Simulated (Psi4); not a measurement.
# wB97X/def2-SVP (core potential) run of CH3Cl2Pb− (SMILES [CH3][Pb-]([Cl])[Cl])

What is the energy change on altering one bond length of CH3Cl2Pb− at wB97X/def2-SVP (core potential)? 

The calculation is run with Psi4 1.11.

4 further runs of the same task are left out: 4 set aside as unsound or not needed.

### 1 Starting point

CH3Cl2Pb−: 7 atoms, total charge -1, spin state singlet. SMILES: `[CH3][Pb-]([Cl])[Cl]`. The shape comes from GFN2-xTB, which is rough for such elements, and wasn't checked as a minimum.

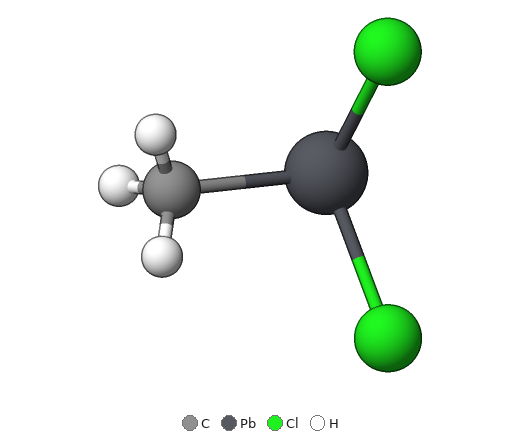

Viewed from a chosen angle; carbon grey, lead dark grey, chlorine green, hydrogen white.

### 2 Energy and gradient at wB97X/def2-SVP (core potential)

calc.in

```
memory 1600 MB

molecule geom {
  -1 1
  C
  Pb 1 r2
  Cl 2 r3 1 a3
  Cl 2 r4 1 a4 3 d4
  H 1 r5 2 a5 3 d5
  H 1 r6 5 a6 2 d6
  H 1 r7 6 a7 5 d7

  r2 = 2.401028
  r3 = 2.608336
  a3 = 96.39054
  r4 = 2.608537
  a4 = 96.31221
  d4 = -108.27755
  r5 = 1.090608
  a5 = 109.78694
  d5 = -117.95111
  r6 = 1.085225
  a6 = 107.41968
  d6 = 122.24752
  r7 = 1.08465
  a7 = 107.30157
  d7 = -115.11486
  symmetry c1
}

set {
  puream               true
  e_convergence        1e-09
  d_convergence        1e-08
  scf_type             pk
  dft_radial_points    99
  dft_spherical_points 590
}

e, wfn = gradient('wb97x/def2-SVP', return_wfn=True)
print_variables()
```

Command:

```sh
psi4 -n 1 calc.in calc.out
```

calc.out:

```text
[...]
  Running in c1 symmetry.
[...]
  Nuclear repulsion =  280.760174042339202
[...]
  Multiplicity = 1
[...]
  Nalpha       = 33
  Nbeta        = 33
[...]
    Number of basis functions: 91
[...]
   @RKS iter   1: -1152.79512446475860   -2.05816e+00   7.33234e-03 ADIIS/DIIS
[...]
   @RKS iter  12: -1153.05105773917671   -2.43290e-11   8.84899e-09 DIIS
[...]
    Orbital Energies [Eh]
    ---------------------
    Doubly Occupied:
       1A   -101.228856     2A   -101.228684     3A    -10.089488
       4A     -9.300304     5A     -9.300132     6A     -7.064692
       7A     -7.064525     8A     -7.060867     9A     -7.060697
      10A     -7.060449    11A     -7.060271    12A     -5.436317
      13A     -3.275472    14A     -3.275049    15A     -3.268295
      16A     -0.789652    17A     -0.783317    18A     -0.779584
      19A     -0.775534    20A     -0.775287    21A     -0.695186
      22A     -0.682895    23A     -0.629323    24A     -0.419163
      25A     -0.337639    26A     -0.334461    27A     -0.237312
      28A     -0.224462    29A     -0.214735    30A     -0.202172
      31A     -0.199023    32A     -0.191190    33A     -0.133495
[...]
  @RKS Final Energy: -1153.05105773917671
   => Energetics <=
    Nuclear Repulsion Energy =            280.7601740423392016
    One-Electron Energy =               -2234.0485547104885882
    Two-Electron Energy =                 858.7946810380659599
    DFT Exchange-Correlation Energy =     -58.5573581090931938
    Empirical Dispersion Energy =           0.0000000000000000
    VV10 Nonlocal Energy =                  0.0000000000000000
    Total Energy =                      -1153.0510577391767129
[...]
 Multipole Moments:
 ------------------------------------------------------------------------------------
     Multipole            Electronic (a.u.)      Nuclear  (a.u.)        Total (a.u.)
 ------------------------------------------------------------------------------------
 L = 1.  Multiply by 2.5417464519 to convert [e a0] to [Debye]
 Dipole X            :         44.4867472          -42.9411768            1.5455704
 Dipole Y            :         32.1474865          -31.0328508            1.1146357
 Dipole Z            :         17.4791025          -17.3861707            0.0929318
 Magnitude           :                                                    1.9078357
[...]
  -Total Gradient:
     Atom            X                  Y                   Z
    ------   -----------------  -----------------  -----------------
       1        0.000021921997     0.000017286624    -0.015097852222
       2       -0.006494492282    -0.004763667897     0.007720696594
       3        0.002216114260     0.001870645327     0.001177050558
       4        0.002440117996     0.001506699240     0.001151531286
       5       -0.009698817072    -0.005094444741     0.001288097928
       6        0.010887220864    -0.007135943198     0.001295196421
       7        0.000134602191     0.013239815109     0.001394614127
[...]
```

Wall time 20 s (1 thread of Intel Xeon 6975P-C (Granite Rapids), shared host); peak memory 0.78 GiB.

### 3 The distorted shape

run.py

```python
import psi4

psi4.set_memory('1600 MB')
psi4.set_num_threads(1)
psi4.core.set_output_file('psi4.out', False)

m = psi4.geometry("""
-1 1
C
Pb 1 2.401028
Cl 2 2.608336 1 96.39054
Cl 2 2.608537 1 96.31221 3 -108.27755
H 1 1.090608 2 109.78694 3 -117.95111
H 1 1.085225 5 107.41968 2 122.24752
H 1 1.9524 6 107.30157 5 -115.11485
symmetry c1
""")

psi4.set_options({
    'basis': 'def2-SVP',
    'reference': 'rks',
    'puream': True,
    'e_convergence': 1e-09,
    'd_convergence': 1e-08,
    'scf_type': 'pk',
    'dft_radial_points': 99,
    'dft_spherical_points': 590,
})

E, wfn = psi4.gradient('wb97x', return_wfn=True)
psi4.oeprop(wfn, 'MAYER_INDICES', 'MULLIKEN_CHARGES', 'WIBERG_LOWDIN_INDICES')
print('gradient / Eh bohr^-1')
print(E.np.round(6))
print(f'energy = {wfn.energy():.10f} Eh')
```

Command:

```sh
python run.py
```

psi4.out, shortened:

```text
[...]
  Running in c1 symmetry.
[...]
  Nuclear repulsion =  278.309088047730256
[...]
  Multiplicity = 1
[...]
  Nalpha       = 33
  Nbeta        = 33
[...]
    Number of basis functions: 91
[...]
   @RKS iter   1: -1152.58814017347754   -2.13638e+00   7.85771e-03 DIIS/ADIIS
[...]
   @RKS iter  13: -1152.92642204675735   -1.43245e-11   7.60007e-09 DIIS
[...]
  @RKS Final Energy: -1152.92642204675735
   => Energetics <=
    Nuclear Repulsion Energy =            278.3090880477302562
    One-Electron Energy =               -2228.6029004425158746
    Two-Electron Energy =                 855.7928709432475216
    DFT Exchange-Correlation Energy =     -58.4254805952190424
    Empirical Dispersion Energy =           0.0000000000000000
    VV10 Nonlocal Energy =                  0.0000000000000000
    Total Energy =                      -1152.9264220467571249
[...]
 Multipole Moments:
 ------------------------------------------------------------------------------------
     Multipole            Electronic (a.u.)      Nuclear  (a.u.)        Total (a.u.)
 ------------------------------------------------------------------------------------
 L = 1.  Multiply by 2.5417464519 to convert [e a0] to [Debye]
 Dipole X            :         44.5098251          -42.9724838            1.5373413
 Dipole Y            :         33.8332113          -32.2080142            1.6251971
 Dipole Z            :         18.4593062          -17.8748500            0.5844563
 Magnitude           :                                                    2.3122009
[...]
  -Total Gradient:
     Atom            X                  Y                   Z
    ------   -----------------  -----------------  -----------------
       1        0.002100715555     0.061336666586    -0.000309568564
       2       -0.004992780691     0.003828075844     0.007387797191
       3        0.002066053597    -0.002138157122    -0.000917339521
       4        0.000862583315     0.001610019589     0.001589354118
       5       -0.011418659979     0.004762544775     0.008644716298
       6        0.013384588584     0.002679643995     0.009000344159
       7       -0.002475769462    -0.072465092979    -0.026389076893
[...]
  Mulliken Charges: (a.u.)
   Center  Symbol    Alpha    Beta     Spin     Total
       1     C     3.17301  3.17301  0.00000 -0.34601
       2    PB    10.74847 10.74847  0.00000  0.50305
[...]
```

On the terminal:

```text
gradient / Eh bohr^-1
[[ 0.002101  0.061337 -0.00031 ]
 [-0.004993  0.003828  0.007388]
 [ 0.002066 -0.002138 -0.000917]
 [ 0.000863  0.00161   0.001589]
 [-0.011419  0.004763  0.008645]
 [ 0.013385  0.00268   0.009   ]
 [-0.002476 -0.072465 -0.026389]]
energy = -1152.9264220468 Eh
```

It took 19 s on 1 thread of Intel Xeon 6975P-C (Granite Rapids), shared host; peak memory 0.77 GiB.

### 4 Outcome

At wB97X/def2-SVP (core potential):

```
                                                              quantity           value
                                             first shape: total energy  -1153.05106 Eh
                                              first shape: HOMO energy        -3.63 eV
                                              first shape: LUMO energy         5.58 eV
    first shape: HOMO–LUMO gap (to an unbound level, set by the basis)         9.21 eV
                                 first shape: largest force on an atom      0.776 eV/Å
                                         distorted shape: total energy  -1152.92642 Eh
                                          distorted shape: HOMO energy        -3.93 eV
                                          distorted shape: LUMO energy         4.60 eV
distorted shape: HOMO–LUMO gap (to an unbound level, set by the basis)         8.53 eV
                             distorted shape: largest force on an atom      3.968 eV/Å
     energy change with the C1–H7 bond stretched from 1.085 to 1.952 Å        3.392 eV
```

With the C1–H7 bond stretched from 1.085 to 1.952 Å the energy rises by 3.39 eV (327 kJ/mol). The first shape isn't relaxed at this level, so the change isn't measured from a minimum. The largest force (first shape) is 0.78 eV/Å: the shape isn't a stationary point for this species at this level. Mulliken charges (distorted shape) run from -0.54 on Cl4 to +0.50 on Pb2.
